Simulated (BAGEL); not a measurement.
# PBE0/cc-pVDZ (density fitting with qzvpp-jkfit) run of CH6FNSi (SMILES NC(F)[SiH3])

Aim: the energy change on altering one bond length of CH6FNSi at PBE0/cc-pVDZ (density fitting with qzvpp-jkfit), from 2 runs. 

The calculation is run with BAGEL 1.2.2.

6 further runs of the same task are left out: 5 that didn't finish, 1 set aside as unsound or not needed.

## 1. The system as given

CH6FNSi: 10 atoms, total charge 0, spin state singlet. As SMILES, `NC(F)[SiH3]`. The coordinates come from a PBE0-D4/def2-TZVP relaxation. This is one conformer, not always the lowest.

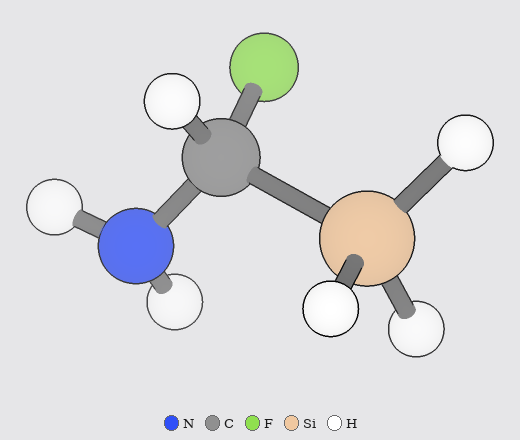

The structure, seen from a chosen angle (nitrogen blue, carbon grey, fluorine green, silicon light orange, hydrogen white).

## 2. A single-point energy at PBE0/cc-pVDZ (density fitting with qzvpp-jkfit)

The input, dft.json:

```json
{ "bagel" : [

{
  "title" : "molecule",
  "basis" : "cc-pvdz.json",
  "df_basis" : "qzvpp-jkfit",
  "angstrom" : "true",
  "geometry" : [
    { "atom" : "N", "xyz" : [      -0.709300,       1.106200,      -0.683700 ] },
    { "atom" : "C", "xyz" : [       0.455500,       0.478500,      -0.215300 ] },
    { "atom" : "F", "xyz" : [       1.309800,       0.039200,      -1.266300 ] },
    { "atom" : "Si", "xyz" : [       0.043500,      -1.040200,       0.858700 ] },
    { "atom" : "H", "xyz" : [      -1.314600,       0.492200,      -1.210300 ] },
    { "atom" : "H", "xyz" : [      -0.533600,       1.953500,      -1.206700 ] },
    { "atom" : "H", "xyz" : [       1.050900,       1.206200,       0.345400 ] },
    { "atom" : "H", "xyz" : [      -0.942300,      -1.872100,       0.117600 ] },
    { "atom" : "H", "xyz" : [      -0.551100,      -0.588800,       2.142400 ] },
    { "atom" : "H", "xyz" : [       1.274200,      -1.825900,       1.121100 ] }
  ]
},

{ "title" : "ks", "xc_func" : "pbe0" },

{ "title" : "print", "file" : "orbitals.molden", "orbitals" : "true" }

]}
```

The basis set cc-pVDZ is read from a file made from the Basis Set Exchange's data (not shown).

Run with:

```
$ BAGEL_NUM_THREADS=1 BAGEL dft.json > dft.out
```

What it wrote:

```text
* using 1 threads per process

  ===============================================================
  ===============================================================

  *** Geometry ***

  { "atom" : "N", "xyz" : [     -1.340383,      2.090415,     -1.292006 ] },
  { "atom" : "C", "xyz" : [      0.860770,      0.904234,     -0.406858 ] },
  { "atom" : "F", "xyz" : [      2.475163,      0.074077,     -2.392960 ] },
  { "atom" : "Si", "xyz" : [      0.082203,     -1.965693,      1.622708 ] },
  { "atom" : "H", "xyz" : [     -2.484234,      0.930123,     -2.287136 ] },
  { "atom" : "H", "xyz" : [     -1.008358,      3.691580,     -2.280333 ] },
  { "atom" : "H", "xyz" : [      1.985913,      2.279388,      0.652711 ] },
  { "atom" : "H", "xyz" : [     -1.780689,     -3.537756,      0.222232 ] },
  { "atom" : "H", "xyz" : [     -1.041428,     -1.112671,      4.048549 ] },
  { "atom" : "H", "xyz" : [      2.407889,     -3.450451,      2.118572 ] },

  Number of auxiliary basis functions:      465

  Since a DF basis is specified, we compute 2- and 3-index integrals:
    o Being stored without compression. Storage requirement is 0.030 GB

  Number of basis functions:       90
  Number of electrons      :       42

    * METHOD: MOLECULE                             0.17

  *** Kohn-Sham DFT ***

    * Removing 18226 points whose weight is below 1.00e-10
    * Grid points: 130834

  === Nuclear Repulsion ===
   174.1751272621

       - DIIS with orbital gradients will be used.

  === KS iteration (pbe0 / cc-pvdz.json) ===
      0       -455.27939647          0.10848776           0.40
      1       -421.84449264          0.15424672           0.38
      2       -371.27597783          0.19387334           0.39
      3       -478.26290677          0.07306407           0.38
      4       -485.17429113          0.02268250           0.39
      5       -485.37914410          0.01129212           0.39
      6       -485.42774415          0.00613139           0.38
      7       -485.45901577          0.00118374           0.38
      8       -485.45981856          0.00059438           0.39
      9       -485.46001726          0.00025860           0.38
     10       -485.46006269          0.00001437           0.38
     11       -485.46006280          0.00000543           0.39
     12       -485.46006281          0.00000239           0.39
     13       -485.46006282          0.00000034           0.38
     14       -485.46006282          0.00000023           0.38
     15       -485.46006282          0.00000005           0.39
     16       -485.46006282          0.00000001           0.38
    * SCF iteration converged.

    * Permanent dipole moment:
           (    0.372403,    -0.359014,     0.006776) a.u.

    * METHOD: KS                                   7.23

    * METHOD: PRINT                                0.01

  ===============================================================
```

It took 7.8 s on 1 thread of Intel Xeon 6975P-C (Granite Rapids), shared host; peak memory 0.53 GiB.

## 3. The distorted shape

The input, calc.json:

```json
{ "bagel" : [

{
  "title" : "molecule",
  "basis" : "cc-pvdz.json",
  "df_basis" : "qzvpp-jkfit",
  "angstrom" : true,
  "geometry" : [
    { "atom" : "N", "xyz" : [      -1.641118,       1.608348,      -1.058411 ] },
    { "atom" : "C", "xyz" : [       0.455500,       0.478500,      -0.215300 ] },
    { "atom" : "F", "xyz" : [       1.309800,       0.039200,      -1.266300 ] },
    { "atom" : "Si", "xyz" : [       0.043500,      -1.040200,       0.858700 ] },
    { "atom" : "H", "xyz" : [      -2.246418,       0.994348,      -1.585011 ] },
    { "atom" : "H", "xyz" : [      -1.465418,       2.455648,      -1.581411 ] },
    { "atom" : "H", "xyz" : [       1.050900,       1.206200,       0.345400 ] },
    { "atom" : "H", "xyz" : [      -0.942300,      -1.872100,       0.117600 ] },
    { "atom" : "H", "xyz" : [      -0.551100,      -0.588800,       2.142400 ] },
    { "atom" : "H", "xyz" : [       1.274200,      -1.825900,       1.121100 ] }
  ]
},

{ "title" : "ks", "xc_func" : "pbe0" },

{ "title" : "print", "file" : "orbitals.molden", "orbitals" : true }

]}
```

The basis set cc-pVDZ is read from a file made from the Basis Set Exchange's data (not shown).

Run with:

```
$ BAGEL_NUM_THREADS=1 BAGEL calc.json > calc.out
```

What it wrote:

```text
* using 1 threads per process

  ===============================================================
  ===============================================================

  *** Geometry ***

  { "atom" : "N", "xyz" : [     -3.101264,      3.039337,     -2.000107 ] },
  { "atom" : "C", "xyz" : [      0.860770,      0.904234,     -0.406858 ] },
  { "atom" : "F", "xyz" : [      2.475163,      0.074077,     -2.392960 ] },
  { "atom" : "Si", "xyz" : [      0.082203,     -1.965693,      1.622708 ] },
  { "atom" : "H", "xyz" : [     -4.245115,      1.879045,     -2.995237 ] },
  { "atom" : "H", "xyz" : [     -2.769239,      4.640502,     -2.988434 ] },
  { "atom" : "H", "xyz" : [      1.985913,      2.279388,      0.652711 ] },
  { "atom" : "H", "xyz" : [     -1.780689,     -3.537756,      0.222232 ] },
  { "atom" : "H", "xyz" : [     -1.041428,     -1.112671,      4.048549 ] },
  { "atom" : "H", "xyz" : [      2.407889,     -3.450451,      2.118572 ] },

  Number of auxiliary basis functions:      465

  Since a DF basis is specified, we compute 2- and 3-index integrals:
    o Being stored without compression. Storage requirement is 0.030 GB

  Number of basis functions:       90
  Number of electrons      :       42

    * METHOD: MOLECULE                             0.17

  *** Kohn-Sham DFT ***

    * Removing 16214 points whose weight is below 1.00e-10
    * Grid points: 132846

  === Nuclear Repulsion ===
   153.6160295556

       - DIIS with orbital gradients will be used.

  === KS iteration (pbe0 / cc-pvdz.json) ===
      0       -453.27355673          0.08277704           0.40
      1       -375.30990484          0.12488173           0.38
      2       -439.94565660          0.14129762           0.37
      3       -461.51805569          0.07757952           0.37
      4       -472.99370895          0.07861168           0.38
      5       -484.62977648          0.02794407           0.39
      6       -485.17461577          0.01140699           0.38
      7       -485.27826966          0.00322407           0.38
      8       -485.27549119          0.00376746           0.38
      9       -485.27862231          0.00345293           0.38
     10       -485.28611593          0.00105912           0.38
     11       -485.28675409          0.00055320           0.39
     12       -485.28694289          0.00013902           0.38
     13       -485.28695435          0.00004911           0.38
     14       -485.28695591          0.00000959           0.38
     15       -485.28695598          0.00000266           0.38
     16       -485.28695599          0.00000130           0.39
     17       -485.28695599          0.00000045           0.38
     18       -485.28695599          0.00000017           0.39
     19       -485.28695599          0.00000005           0.39
     20       -485.28695599          0.00000002           0.38
     21       -485.28695599          0.00000001           0.38
    * SCF iteration converged.

    * Permanent dipole moment:
           (   -0.131097,     0.074222,    -0.169159) a.u.

    * METHOD: KS                                   9.15

    * METHOD: PRINT                                0.01

  ===============================================================
```

Run time: 9.6 s. Hardware: 1 thread of Intel Xeon 6975P-C (Granite Rapids), shared host; peak memory 0.54 GiB.

## 4. What came out

Level: PBE0/cc-pVDZ (density fitting with qzvpp-jkfit).

| quantity | value |
| --- | --- |
| first shape: total energy | -485.46006 Eh |
| first shape: dipole moment | 1.31 D |
| first shape: HOMO energy | -7.67 eV |
| first shape: LUMO energy | 1.11 eV |
| first shape: HOMO–LUMO gap | 8.78 eV |
| distorted shape: total energy | -485.28696 Eh |
| distorted shape: dipole moment | 0.58 D |
| distorted shape: HOMO energy | -6.31 eV |
| distorted shape: LUMO energy | -2.99 eV |
| distorted shape: HOMO–LUMO gap | 3.33 eV |
| energy change with the N1–C2 bond stretched from 1.404 to 2.526 Å | 4.710 eV |

What this shows: One bond (distorted shape) is far stretched, which a spin-restricted single reference describes badly; a broken-symmetry solution may lie lower. With the N1–C2 bond stretched from 1.404 to 2.526 Å the energy rises by 4.71 eV (109 kcal/mol). The first shape isn't relaxed at this level, so the change isn't measured from a minimum. A restricted reference can't describe the breaking bond well at this length.
